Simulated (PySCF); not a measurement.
```xyz
9
charge 0, multiplicity 1
Cl    3.2037    0.4576    0.2210
C     1.5024    0.3348    0.0915
C     0.7589   -0.8081   -0.0408
C    -0.6341   -0.5254   -0.1209
C    -0.9107    0.8134   -0.0488
S     0.5185    1.7548    0.1199
H     1.2017   -1.8030   -0.0775
H    -1.4037   -1.2908   -0.2279
H    -1.8822    1.3043   -0.0840
```

Work out the structure from the coordinates.

Formula C4H3ClS. As SMILES it reads `Clc1cccs1`. Independent rings (smallest set): 1 of 5 members, 1 of them aromatic. Among its groups: C–Cl bond. The point group is Cs. All atoms lie on one plane. Coordination: 4 C trigonal planar; 1 S bent.

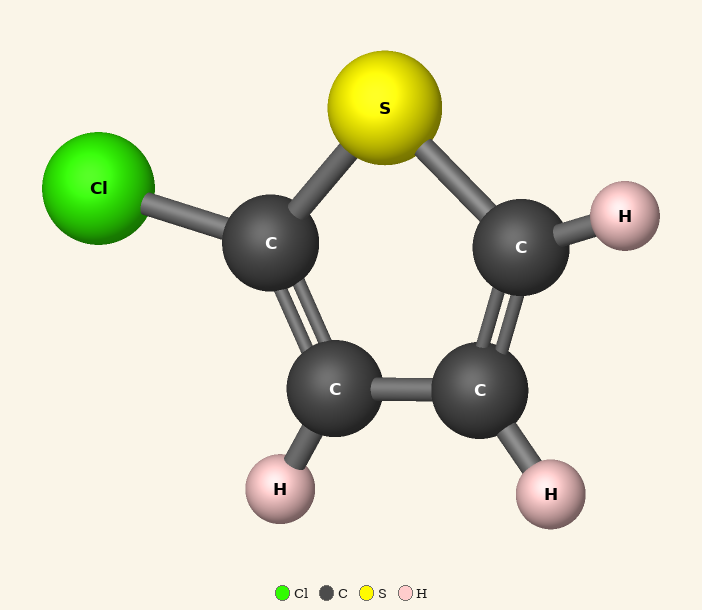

Simulated data, not a measurement (program: PySCF).

Time and hardware: the WP04/pcSseg-1 NMR shielding run behind this (9 atoms in its input) took 23 s (wall time) on one thread (processor not recorded).
